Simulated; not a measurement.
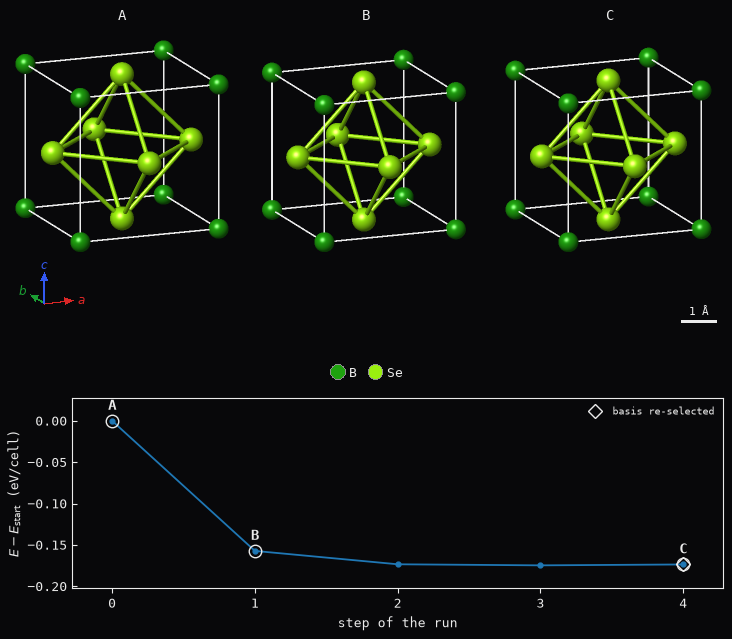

Frames of a relaxation of solid BSe3 (built on the Cu3Au (L1_2)_221 type) (coarse preliminary run), marked on the history of the run. A ball-and-stick model of the cell of the calculation, seen slightly off an axis.

Case: Cu3Au (L1_2) type (Pm-3m, No. 221).

These are results of DFT PBE, scalar-relativistic, plane waves, PAW, not measurements. Settings: plane-wave cutoff 420 eV; k-point mesh 4 × 4 × 4; occupations gaussian; smearing width 0.1 eV; no spin polarisation; cell and atoms relaxed; force threshold 0.04 eV/Å; at most 70 steps.

### What happens along the run?

Over 3 accepted moves (4 points after the start) the energy falls by 0.174 eV per cell of the calculation. All forces vanish by symmetry, so only the cell relaxes. The pressure goes from −5.40 to −0.02 GPa. At 1 point the geometry stayed and the basis and grid were re-selected for the new cell (energy shift of 1.1 meV per cell of the calculation at most each time). The atoms keep their places relative to the cell (all moves are under 0.005 Å). The drawn cell changes as follows: a = b = c 4.361 → 4.196 Å (−3.8 %); the volume changes by −10.9 %. Some distances before and after: Se–Se 3.084 → 2.967 Å. The space group stays Pm-3m (No. 221). The run took 4.5 s on 1 thread of Intel(R) Xeon(R) 6975P-C (Granite Rapids), with other jobs on the host, peak memory 0.39 GiB. Energy changes below include the shifts from bases selected anew. From step 0 to 1: volume −13.9 %, energy −0.157 eV per cell of the calculation. From step 1 to 4: volume +3.5 %, energy −16.4 meV per cell of the calculation.

```json
{"step": "0", "E − E(0), meV/atom": "0.00", "pressure, GPa": "-5.40", "volume, Å³/atom": "20.732", "note": ""}
{"step": "1", "E − E(0), meV/atom": "-39.30", "pressure, GPa": "2.36", "volume, Å³/atom": "17.845", "note": ""}
{"step": "2", "E − E(0), meV/atom": "-43.35", "pressure, GPa": "-0.57", "volume, Å³/atom": "18.635", "note": ""}
{"step": "3", "E − E(0), meV/atom": "-43.67", "pressure, GPa": "-0.01", "volume, Å³/atom": "18.472", "note": ""}
{"step": "4", "E − E(0), meV/atom": "-43.40", "pressure, GPa": "-0.02", "volume, Å³/atom": "18.472", "note": "same geometry, new basis"}
```
